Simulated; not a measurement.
ErAg2: single-point calculation

System: ErAg2 (3 atoms in the cell).
Method: DFT, PBE, plane waves, PAW, Ueff = 6 eV on Er f.

The structure was built on a prototype by a generator; it need not be a known phase. The run did not end well. Figures and captions count atoms from 1; the log counts them from 0 in places.

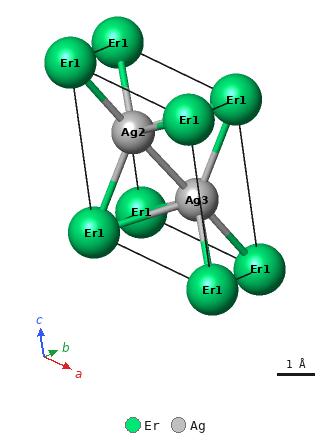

Figure 1. The input geometry (ball-and-stick view of the reduced cell, seen slightly off an axis; atoms are numbered from 1 in the order of the input). An atom can appear more than once, as a periodic image. Near neighbours in the periodic cell (some may lie outside the picture): Er has 10 Ag at 3.05 to 3.06 Å; Ag has 5 Ag at 3.02 to 3.13 Å and 5 Er at 3.05 to 3.06 Å.

### What the run reported

```tsv
quantity	value
outcome	stopped at the time limit
space group (tolerance 0.01 Å)	I4/mmm (139)
hardware	2 threads of Arm Neoverse V2, 24 GiB of memory available, shared host
wall time	76 s (CPU time 2.5 min)
peak memory	0.87 GiB
```

Settings chosen away from the usual ones: basis.xc_grid = 3. The run was cut off by its time limit, so the output is incomplete. The program warns: cancelled by the caller after 10 completed SCF iterations.

### Input
```yaml
crystal:
  lattice:
    - [-1.8577487941, 1.856901686, 4.6167677975]
    - [1.8577487941, -1.856901686, 4.6167677975]
    - [1.8577487941, 1.856901686, -4.6167677975]
  atoms:
    - { symbol: Er, position: [0.0, 0.0, 0.0], spin: 3.0 }
    - { symbol: Ag, position: [0.3306193776, 0.3306193776, 0.0] }
    - { symbol: Ag, position: [0.6693806224, 0.6693806224, 0.0] }
basis:
  ecutwfc: 420
  ecutrho_ratio: 4
  xc_grid: 3
kpoints:
  mp_grid: { grid: [10, 10, 10] }
hamiltonian:
  xc: pbe
  hubbard: { sites: [{ species: Er, l: f, u_eff: 6.0 }] }
scf:
  occupations: { method: gaussian, width: 0.05 }
output:
  forces: true
  stress: true
magnetization:
  spin_polarized: true
```

Launch command:
```bash
dft run input.yaml --threads 2 --pin off --max-ram 2662MiB --backend cpu --events-out ev --progress --plain --runs-dir out
```

### The program's output
```
basis.fft_grid_basis auto: the FFT boxes are laid along the combinations [[1, 0, 1], [0, 1, 1], [0, 0, 1]] of the cell's own vectors, 3.714, 3.715 and 5.312 Å long. The dense box has 25×25×36 points. Along the cell's own vectors, as sized, it would have 36×36×36, 2.07 times as many. Of the 8 symmetry operations that the crystal satisfies within crystal.symmetry.tolerance (time reversal apart; of a slab, those that keep its plane) the dense box along the cell's own vectors carries 8, and the one as laid loses 6 of those. basis.fft_grid_basis: typed keeps the cell's own vectors: state it where this run's energies or levels are differenced outside the engine with another run's, or held beside a run that keeps those vectors.
Er: projections on atomic orbitals take those of the free atom [Kr 4d10] 4f12 5s2 5p6 5d0 6s2, of charge +0.00 (hamiltonian.pseudopotentials.projection_atoms); the dataset's partial waves leave at most 1.3e-4 of an orbital's norm unspanned inside its sphere
Ag: projections on atomic orbitals take those of the free atom [Ar 3d10] 4s2 4p6 4d10 5s1, of charge +0.00 (hamiltonian.pseudopotentials.projection_atoms); the dataset's partial waves leave at most 1.2e-5 of an orbital's norm unspanned inside its sphere
Engine: dft, aarch64-unknown-linux-gnu
Pseudopotentials: kind: paw
Pseudopotential: Er, paw, valence charge 22, recommended cutoff 420 eV (normal), Er.paw
Pseudopotential: Ag, paw, valence charge 19, recommended cutoff 420 eV (normal), Ag.paw
Functional definition: PBE
  parameter kappa = 0.804
  parameter beta = 0.06672455060314922
  exchange = pbe_x(kappa = kappa, mu = beta*pi^2/3)
  correlation = pbe_c(beta = beta)
Crystal: 3 atoms, lattice volume = 63.705 Å³
Basis set: ecut = 420 eV, 1259 PW (Γ), FFT grids on a1+a3, a2+a3, a3, exchange–correlation on 75×75×108 points (27 copies of the dense FFT grid, shifted against one another)
Bands: 39, of which v1, the nominal top of the filled ones, is band 30 counted from 1 (29 counted from 0)
Symmetry: 8 space group operations
Space group: Immm (ITA 71), of the structure as read, at distance tolerance 4.0e-5 Å
Magnetic group: BNS 71.533 (UNI 631), of the structure as read, at distance tolerance 4.0e-5 Å
k-points: 171 of 1000
Non-local potential: Er, projectors of the file, l = 0: 3, l = 1: 2, l = 2: 2, l = 3: 3
Non-local potential: Ag, projectors of the file, l = 0: 3, l = 1: 2, l = 2: 2, l = 3: 1
PAW form: soft (Blöchl's): semilocal exchange-correlation on the pseudo side does not see the compensation charge
PAW one-centre angular grid: Er, 590 points (default); XC on 64 Gauss nodes
PAW one-centre angular grid: Ag, 590 points (default); XC on 64 Gauss nodes
Initial density: superposition of atomic densities (chi_scale 0.1, normalization cell, long waves kept (reshape's long-wave potential 0.00 eV rms))
Initial wavefunctions: pseudopotential atomic-orbital guess
Functional: x = pbe(κ = 0.804, μ = 0.2195149727645171), c = pbe(β = 0.06672455060314922)
SCF iter   1: F=—  HF=-27273.717292 eV  |F-HF|=—  |Δ(HF+E_count)|=         —  Δρ=9.77e-2 (↑9.77e-2 ↓9.34e-2)  dr2=3.70e1  dr2_m=1.10e-1  M=2.734 μB ∫|m|=2.783 μB  β_m=0.30  ethr=3.10e-3  ⟨swp⟩=5.3  Hψ=55784  notcnv=0  defer=83
preconditioner: auto → Kerker (q_TF=auto, 2.701 Å⁻¹)  [metal: Δε(μ)=0.013 eV  Ē_g=11.513 eV  σ=0.050 eV  W_gap=0.14  n_scr=22 (ndim 8)  ℏωp=30.2 eV  f_vac=0.000  D(μ)=1.37/eV (n_scr^D=10)]
spin=Collinear: Kerker preconditioning applied to the charge; magnetization (m = ρ↑ − ρ↓) channel mixes plain (no charge-response kernel on spin).
SCF iter   2: F=—  HF=-27268.748354 eV  |F-HF|=—  |Δ(HF+E_count)|=    4.97e0  Δρ=3.42e-2 (↑3.14e-2 ↓3.42e-2)  dr2=3.90e0  dr2_m=1.58e-1  M=2.863 μB ∫|m|=2.882 μB  β_m=0.36  ethr=3.10e-3  ⟨swp⟩=2.3  Hψ=27921  notcnv=0
SCF iter   3: F=—  HF=-27268.205927 eV  |F-HF|=—  |Δ(HF+E_count)|=   5.42e-1  Δρ=2.17e-2 (↑1.62e-2 ↓2.17e-2)  dr2=6.63e-1  dr2_m=1.13e-1  M=2.926 μB ∫|m|=2.949 μB  β_m=0.61  ethr=3.10e-3  ⟨swp⟩=2.0  Hψ=24615  notcnv=0
SCF iter   4: F=—  HF=-27268.525477 eV  |F-HF|=—  |Δ(HF+E_count)|=   3.20e-1  Δρ=1.90e-2 (↑7.40e-3 ↓1.90e-2)  dr2=3.49e-1  dr2_m=2.39e-2  M=3.098 μB ∫|m|=3.113 μB  β_m=0.56  ethr=1.10e-3  ⟨swp⟩=3.0  Hψ=25400  notcnv=0
SCF iter   5: F=—  HF=-27268.492576 eV  |F-HF|=—  |Δ(HF+E_count)|=   3.29e-2  Δρ=6.99e-3 (↑6.99e-3 ↓6.07e-3)  dr2=1.58e-1  dr2_m=3.93e-3  M=3.096 μB ∫|m|=3.114 μB  β_m=0.61  ethr=5.81e-4  ⟨swp⟩=2.6  Hψ=27297  notcnv=0
SCF iter   6: F=—  HF=-27268.450318 eV  |F-HF|=—  |Δ(HF+E_count)|=   4.23e-2  Δρ=4.81e-3 (↑1.05e-3 ↓4.81e-3)  dr2=2.05e-2  dr2_m=3.20e-3  M=3.108 μB ∫|m|=3.124 μB  β_m=0.67  ethr=2.64e-4  ⟨swp⟩=2.4  Hψ=26388  notcnv=0
SCF iter   7: F=—  HF=-27268.452031 eV  |F-HF|=—  |Δ(HF+E_count)|=   1.71e-3  Δρ=1.29e-3 (↑7.11e-4 ↓1.29e-3)  dr2=1.38e-3  dr2_m=1.12e-4  M=3.113 μB ∫|m|=3.130 μB  β_m=0.77  ethr=3.42e-5  ⟨swp⟩=2.5  Hψ=25749  notcnv=0
SCF iter   8: F=—  HF=-27268.453605 eV  |F-HF|=—  |Δ(HF+E_count)|=   1.57e-3  Δρ=1.50e-3 (↑3.00e-4 ↓1.50e-3)  dr2=8.63e-4  dr2_m=3.39e-4  M=3.107 μB ∫|m|=3.124 μB  β_m=0.89  ethr=2.30e-6  ⟨swp⟩=2.5  Hψ=23703  notcnv=0
SCF iter   9: F=—  HF=-27268.454682 eV  |F-HF|=—  |Δ(HF+E_count)|=   1.08e-3  Δρ=8.54e-4 (↑1.00e-4 ↓8.54e-4)  dr2=3.74e-4  dr2_m=1.13e-4  M=3.103 μB ∫|m|=3.119 μB  β_m=0.90  ethr=1.44e-6  ⟨swp⟩=2.0  Hψ=17286  notcnv=0
SCF iter  10: F=—  HF=-27266.362059 eV  |F-HF|=—  |Δ(HF+E_count)|=         —  Δρ=1.15e-1 (↑2.72e-2 ↓1.15e-1)  dr2=4.67e0  dr2_m=2.91e0  M=1.918 μB ∫|m|=1.935 μB  β_m=0.90  ethr=6.23e-7  ⟨swp⟩=2.0  Hψ=19768  notcnv=0
```

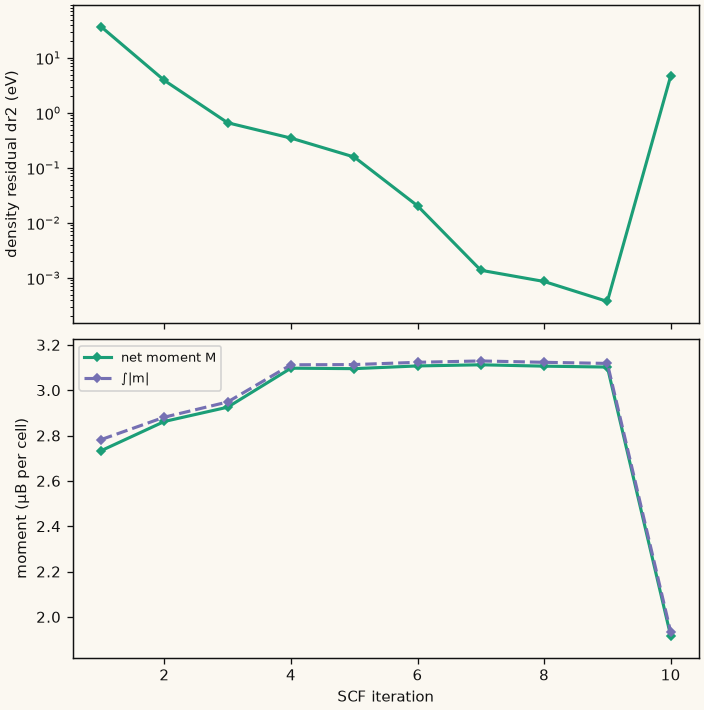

Figure 2. Convergence of the self-consistent field: density residual dr2 and magnetic moment against the SCF iteration. The run ended after 10 iterations. The net moment doesn't settle. Over the last steps it still swings between 1.9 and 3.1 μB per cell.

```
Mixer restart at iter 10: flushing history
Error: SIGTERM received: cancelled by the caller after 10 completed SCF iterations
```
